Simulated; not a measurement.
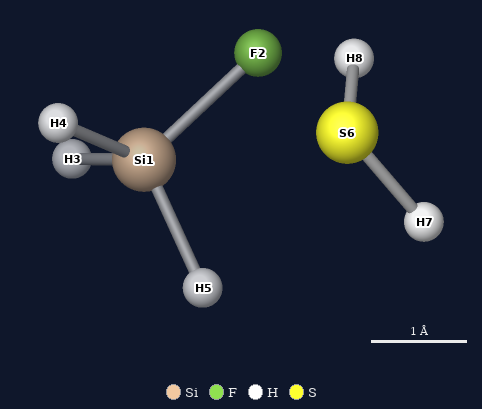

Figure 1. The input geometry (ball-and-stick view, seen at a tilt; atoms are numbered from 1 in the order of the input).

Run report: SiH5SF, nudged elastic band

The run: nudged elastic band of SiH5SF. Method and program: RKS PBE-D4/def2-SVP.

It belongs to a series of runs on one base structure; here: band between the two ends. Figures and captions count atoms from 1; the log counts them from 0 in places.

Input
```yaml
crystal:
  periodic: [false, false, false]
  atoms:
    - { symbol: Si, position_ang: [0.334893, 0.053065, -0.144344] }
    - { symbol: F, position_ang: [0.15624, -0.177698, 1.481115] }
    - { symbol: H, position_ang: [1.807815, -0.026477, -0.428166] }
    - { symbol: H, position_ang: [-0.189577, 1.406172, -0.513853] }
    - { symbol: H, position_ang: [-0.383153, -1.040613, -0.875911] }
    - { symbol: S, position_ang: [-3.126264, 0.123365, 0.992733] }
    - { symbol: H, position_ang: [-3.159004, -1.223113, 0.796147] }
    - { symbol: H, position_ang: [-2.028748, 0.012501, 1.79278] }
basis:
  gaussian: { orbitals: def2-SVP }
hamiltonian:
  xc: pbe
  dispersion: d4
neb:
  order_check: false
  images: 5
  f_tol: 0.05
  max_iterations: 60
  final_atoms:
    - { symbol: Si, position_ang: [-0.42552399, -0.06114906, -0.49576067] }
    - { symbol: F, position_ang: [-0.24614841, 0.59627674, 2.51812551] }
    - { symbol: H, position_ang: [0.56805642, -0.91410076, 0.22956131] }
    - { symbol: H, position_ang: [-0.07905305, 1.39279422, -0.45130404] }
    - { symbol: H, position_ang: [-0.54211492, -0.52016617, -1.92185825] }
    - { symbol: S, position_ang: [-2.38921044, -0.17980146, 0.47340576] }
    - { symbol: H, position_ang: [-2.38139975, -1.53811596, 0.58907871] }
    - { symbol: H, position_ang: [-1.09240386, 0.35146445, 2.15925266] }
  initial_path:
    images:
      - { positions_ang: [[0.334893, 0.053065, -0.144344], [0.15624, -0.177698, 1.481115], [1.807815, -0.026477, -0.428166], [-0.189577, 1.406172, -0.513853], [-0.383153, -1.040613, -0.875911], [-3.126264, 0.123365, 0.992733], [-3.159004, -1.223113, 0.796147], [-2.028748, 0.012501, 1.79278]] }
      - { positions_ang: [[0.22254109, 0.03864373, -0.09679699], [0.10550071, -0.12025167, 1.63348597], [1.66288795, -0.00933957, -0.44950614], [-0.36010634, 1.3372021, -0.50136745], [-0.48263774, -1.0882034, -0.74896687], [-2.86220908, 0.07708348, 0.92224257], [-3.13434635, -1.1114936, 0.52570035], [-1.73942824, 0.00356094, 1.81570956]] }
      - { positions_ang: [[0.11018918, 0.02422246, -0.04924999], [0.05476141, -0.06280533, 1.78585695], [1.5179609, 0.00779785, -0.47084627], [-0.53063568, 1.2682322, -0.4888819], [-0.58212247, -1.1357938, -0.62202275], [-2.59815416, 0.03080195, 0.85175215], [-3.10968869, -0.9998742, 0.2552537], [-1.45010849, -0.00537913, 1.83863911]] }
      - { positions_ang: [[-0.00216273, 0.00980119, -0.00170298], [0.00402212, -0.005359, 1.93822792], [1.37303385, 0.02493528, -0.49218641], [-0.70116501, 1.19926229, -0.47639634], [-0.68160721, -1.1833842, -0.49507862], [-2.33409925, -0.01547957, 0.78126172], [-3.08503104, -0.8882548, -0.01519296], [-1.16078873, -0.01431919, 1.86156867]] }
      - { positions_ang: [[-0.14328315, -0.01384889, -0.16638888], [-0.07936806, 0.19518625, 2.13152712], [1.10470804, -0.28807674, -0.25160383], [-0.49379436, 1.26377294, -0.46803224], [-0.63510978, -0.96231152, -0.97067183], [-2.35246964, -0.07025354, 0.67864307], [-2.85048728, -1.10487518, 0.18623093], [-1.13799378, 0.10760869, 1.96079667]] }
      - { positions_ang: [[-0.28440357, -0.03749898, -0.33107477], [-0.16275823, 0.39573149, 2.32482632], [0.83638223, -0.60108875, -0.01102126], [-0.2864237, 1.32828358, -0.45966814], [-0.58861235, -0.74123885, -1.44626504], [-2.37084004, -0.1250275, 0.57602441], [-2.61594351, -1.32149557, 0.38765482], [-1.11519882, 0.22953657, 2.06002466]] }
      - { positions_ang: [[-0.42552399, -0.06114906, -0.49576067], [-0.24614841, 0.59627674, 2.51812551], [0.56805642, -0.91410076, 0.22956131], [-0.07905305, 1.39279422, -0.45130404], [-0.54211492, -0.52016617, -1.92185825], [-2.38921044, -0.17980146, 0.47340576], [-2.38139975, -1.53811596, 0.58907871], [-1.09240386, 0.35146445, 2.15925266]] }
```

Machine: 1 thread of Intel Xeon @ 2.50GHz (Skylake/Cascade Lake), 32 GiB of memory available, shared host.

Command:
```bash
dft run input.yaml --threads 1 --pin off --max-ram 2048MiB --backend cpu --events-out ev --progress --plain --runs-dir out
```

The program's output
```
Engine: dft, x86_64-unknown-linux-gnu
Functional definition: PBE
  parameter kappa = 0.804
  parameter beta = 0.06672455060314922
  exchange = pbe_x(kappa = kappa, mu = beta*pi^2/3)
  correlation = pbe_c(beta = beta)
839 factors; their error is unknown
mean field evaluation 1: about -21490.9044 eV, gradient 3.0e1 eV
mean field evaluation 2: about -21487.5752 eV, gradient 5.8e1 eV
mean field evaluation 4: about -21492.6379 eV, gradient 1.7e0 eV
mean field evaluation 8: about -21492.6445 eV, gradient 1.1e-2 eV
mean field evaluation 16: about -21492.5842 eV, gradient 4.0e-5 eV
mean field -21492.58419127 eV, -789.8379008323 hartree, gradient 4.0e-5 eV, S^2 0.000000; 0 other end points of the search recorded, 0 dependent functions left out
the calculation of the forces begins
reference -21492.58422353 eV, -789.8379020178 hartree; 22, 22 occupied and 53, 53 virtual orbitals, 839 factors
839 factors; their error is unknown
mean field -21492.06167281 eV, -789.8186986331 hartree, gradient 4.9e-5 eV, S^2 0.000000; 0 other end points of the search recorded, 0 dependent functions left out
[... from here on the field's lines of each further geometry are left out, up to the last ...]
NEB iter   1: max|band force component| = 6.282e0 eV/Å  barrier→ = 3.4071 eV  barrier← = 2.9013 eV  Δτ_max = 0.1960 Å  (170 SCF iters)
NEB iter   2: max|band force component| = 2.361e0 eV/Å  barrier→ = 2.2087 eV  barrier← = 1.7028 eV  Δτ_max = 0.2000 Å  (144 SCF iters)
NEB iter   3: max|band force component| = 1.463e0 eV/Å  barrier→ = 1.6077 eV  barrier← = 1.1018 eV  Δτ_max = 0.2000 Å  (142 SCF iters)
NEB iter   4: max|band force component| = 1.154e0 eV/Å  barrier→ = 1.4557 eV  barrier← = 0.9499 eV  Δτ_max = 0.1941 Å  (139 SCF iters)
NEB iter   5: max|band force component| = 6.957e-1 eV/Å  barrier→ = 1.4650 eV  barrier← = 0.9591 eV  Δτ_max = 0.1946 Å  (137 SCF iters)
NEB iter   6: max|band force component| = 3.300e0 eV/Å  barrier→ = 1.4418 eV  barrier← = 0.9359 eV  Δτ_max = 0.0981 Å  (138 SCF iters)
NEB iter   7: max|band force component| = 1.322e0 eV/Å  barrier→ = 1.3959 eV  barrier← = 0.8900 eV  Δτ_max = 0.1705 Å  (131 SCF iters)
NEB iter   8: max|band force component| = 3.555e-1 eV/Å  barrier→ = 1.3679 eV  barrier← = 0.8620 eV  CI = image 3  Δτ_max = 0.1550 Å  (131 SCF iters)
NEB iter   9: max|band force component| = 2.930e-1 eV/Å  barrier→ = 1.3599 eV  barrier← = 0.8540 eV  CI = image 3  Δτ_max = 0.0897 Å  (138 SCF iters)
NEB iter  10: max|band force component| = 1.121e-1 eV/Å  barrier→ = 1.3586 eV  barrier← = 0.8527 eV  CI = image 3  Δτ_max = 0.0429 Å  (132 SCF iters)
NEB iter  11: max|band force component| = 1.439e-1 eV/Å  barrier→ = 1.3574 eV  barrier← = 0.8516 eV  CI = image 3  Δτ_max = 0.0175 Å  (134 SCF iters)
NEB iter  12: max|band force component| = 3.863e-2 eV/Å  barrier→ = 1.3570 eV  barrier← = 0.8511 eV  CI = image 3  Δτ_max = 0.0117 Å  (134 SCF iters)
the calculation of the forces begins
reference -21491.98925515 eV, -789.8160373331 hartree; 22, 22 occupied and 53, 53 virtual orbitals, 839 factors
839 factors; their error is unknown
mean field -21491.20467548 eV, -789.7872045623 hartree, gradient 1.0e-5 eV, S^2 0.000000; 1 other end points of the search recorded, 0 dependent functions left out
the calculation of the forces begins
reference -21491.20470550 eV, -789.7872056655 hartree; 22, 22 occupied and 53, 53 virtual orbitals, 839 factors
NEB iter  13: max|band force component| = 4.527e-2 eV/Å  barrier→ = 1.3566 eV  barrier← = 0.8508 eV  CI = image 3  Δτ_max = 0.0000 Å  (154 SCF iters)
```

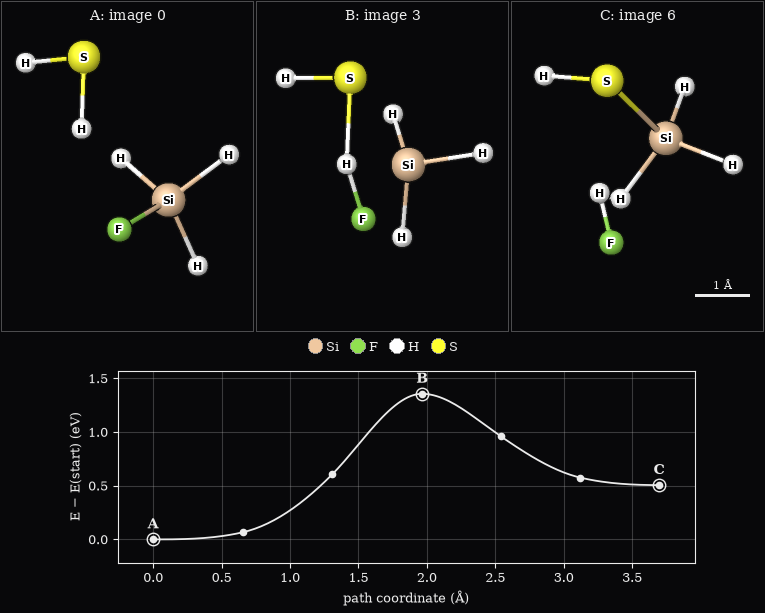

Figure 2. Images of the last band (counted from 0; ball-and-stick, seen at a tilt) above the energy along the path; the line is a cubic interpolation that uses the forces. The highest image is number 3, 1.357 eV above the start and 0.851 eV above the end (the climbing image); the end lies 0.506 eV above the start. The path is 3.70 Å long. The band converged in 13 iterations.

```
Total energy: -21491.34690977 eV, -789.7924315759 hartree
Atom 0 at    -0.240773     0.036198    -0.174269 Å, force    -0.002945    -0.014957    -0.008676 eV/Å
Atom 1 at    -0.142714     0.124053     1.810146 Å, force    -0.003430     0.016688     0.005296 eV/Å
Atom 2 at     1.175141    -0.454476     0.002284 Å, force    -0.001592    -0.003513    -0.000571 eV/Å
Atom 3 at    -0.258825     1.488712    -0.533625 Å, force    -0.001706    -0.006096     0.008032 eV/Å
Atom 4 at    -0.703526    -0.807937    -1.340750 Å, force     0.001414     0.010447    -0.000362 eV/Å
Atom 5 at    -2.535650    -0.006326     0.727908 Å, force     0.013956    -0.006698     0.014283 eV/Å
Atom 6 at    -2.599120    -1.366178     0.807679 Å, force    -0.002092     0.003141    -0.007279 eV/Å
Atom 7 at    -1.282332     0.113155     1.801129 Å, force    -0.003605     0.000988    -0.010722 eV/Å
Dipole moment:    -0.110612    -0.180248     0.032141 e Å
this run last wrote the band of iteration 13 to [file]; this run last wrote the band within `neb.f_tol` of iteration 12 to [file]
```

The last band as extended XYZ (Å, eV, eV/Å)
```
8
Properties=species:S:1:pos:R:3:forces:R:3 image=0 energy=-21492.70350
Si    0.3349    0.0531   -0.1443   -0.0042  -0.0066   0.0121
F     0.1562   -0.1777    1.4811    0.0023   0.0025  -0.0130
H     1.8078   -0.0265   -0.4282   -0.0007   0.0009  -0.0005
H    -0.1896    1.4062   -0.5139    0.0018   0.0027   0.0008
H    -0.3832   -1.0406   -0.8759    0.0023   0.0004  -0.0012
S    -3.1263    0.1234    0.9927    0.0073  -0.0037   0.0028
H    -3.1590   -1.2231    0.7961    0.0003   0.0026   0.0020
H    -2.0287    0.0125    1.7928   -0.0091   0.0012  -0.0031
8
Properties=species:S:1:pos:R:3:forces:R:3 image=1 energy=-21492.63712
Si    0.1909    0.0711   -0.1259    0.1120  -0.0031  -0.0038
F     0.0276   -0.1374    1.5112    0.0398  -0.0660  -0.0653
H     1.6406   -0.2222   -0.3507    0.1288   0.0769  -0.1225
H    -0.1591    1.4838   -0.4812    0.0362  -0.0075   0.0098
H    -0.6231   -0.9010   -0.9265    0.0288  -0.0364   0.1092
S    -2.9883    0.0220    0.9237   -0.1310  -0.0008   0.0658
H    -2.7513   -1.3110    0.7760   -0.0637   0.0184  -0.0021
H    -1.9250    0.1220    1.7740   -0.1508   0.0184   0.0089
8
Properties=species:S:1:pos:R:3:forces:R:3 image=2 energy=-21492.09792
Si   -0.0213    0.0735   -0.1115    0.4539   0.0488   0.1547
F    -0.0465    0.0065    1.6050    0.2302  -0.2085  -0.4700
H     1.4011   -0.3604   -0.1458    0.4364   0.1277  -0.3362
H    -0.2465    1.4962   -0.5168    0.0568   0.0036   0.0279
H    -0.6911   -0.8390   -1.1184   -0.0165  -0.0554   0.4367
S    -2.7186    0.0081    0.8435   -0.3585   0.0490   0.2812
H    -2.6168   -1.3514    0.8027   -0.0571   0.0553   0.0326
H    -1.6481    0.0938    1.7419   -0.7451  -0.0206  -0.1269
8
Properties=species:S:1:pos:R:3:forces:R:3 image=3 energy=-21491.34688
Si   -0.2408    0.0362   -0.1743   -0.0029  -0.0150  -0.0087
F    -0.1427    0.1241    1.8101   -0.0034   0.0167   0.0053
H     1.1751   -0.4545    0.0023   -0.0016  -0.0035  -0.0006
H    -0.2588    1.4887   -0.5336   -0.0017  -0.0061   0.0080
H    -0.7035   -0.8079   -1.3408    0.0014   0.0104  -0.0004
S    -2.5356   -0.0063    0.7279    0.0140  -0.0067   0.0143
H    -2.5991   -1.3662    0.8077   -0.0021   0.0031  -0.0073
H    -1.2823    0.1132    1.8011   -0.0036   0.0010  -0.0107
8
Properties=species:S:1:pos:R:3:forces:R:3 image=4 energy=-21491.74333
Si   -0.3487    0.0019   -0.3156   -0.1909  -0.0454  -0.2535
F    -0.1680    0.2054    2.1234    0.0124   0.1736   0.4592
H     0.9828   -0.5394    0.1404   -0.3133  -0.1102   0.1435
H    -0.2316    1.4743   -0.5612   -0.0082  -0.0162  -0.0658
H    -0.6566   -0.7756   -1.5556    0.0283   0.0667  -0.3237
S    -2.4424   -0.0241    0.5853    0.1608  -0.0957  -0.1512
H    -2.5864   -1.3735    0.7139    0.0586  -0.0355  -0.0721
H    -1.1369    0.1581    1.9698    0.2522   0.0627   0.2636
8
Properties=species:S:1:pos:R:3:forces:R:3 image=5 energy=-21492.12690
Si   -0.4096   -0.0178   -0.4516   -0.0733  -0.0201  -0.0850
F    -0.1750    0.3424    2.4279    0.0372   0.0902   0.1835
H     0.7334   -0.6594    0.2672   -0.1269  -0.0980   0.0714
H    -0.1857    1.4518   -0.6074    0.0134   0.0246  -0.0402
H    -0.5854   -0.6978   -1.7733    0.0189   0.0404  -0.1634
S    -2.3869   -0.0653    0.5240    0.0224  -0.0150  -0.0205
H    -2.5123   -1.4195    0.5990    0.0552  -0.0572  -0.0386
H    -1.0663    0.1929    2.1147    0.0532   0.0349   0.0928
8
Properties=species:S:1:pos:R:3:forces:R:3 image=6 energy=-21492.19764
Si   -0.4255   -0.0611   -0.4958   -0.0009   0.0008   0.0087
F    -0.2461    0.5963    2.5181   -0.0029   0.0002  -0.0122
H     0.5681   -0.9141    0.2296   -0.0021  -0.0033  -0.0060
H    -0.0791    1.3928   -0.4513    0.0036  -0.0014  -0.0046
H    -0.5421   -0.5202   -1.9219    0.0032   0.0006  -0.0024
S    -2.3892   -0.1798    0.4734   -0.0031   0.0143   0.0047
H    -2.3814   -1.5381    0.5891    0.0101  -0.0079   0.0010
H    -1.0924    0.3515    2.1593   -0.0080  -0.0034   0.0106
```

Key numbers

```json
{"quantity": "outcome", "value": "converged"}
{"quantity": "highest image above the start", "value": "1.357 eV"}
{"quantity": "highest image above the end", "value": "0.851 eV"}
{"quantity": "wall time", "value": "3.2 min"}
{"quantity": "peak memory", "value": "0.17 GiB"}
```

Remarks

Whether the highest image is a saddle point, and of what order, was not checked.
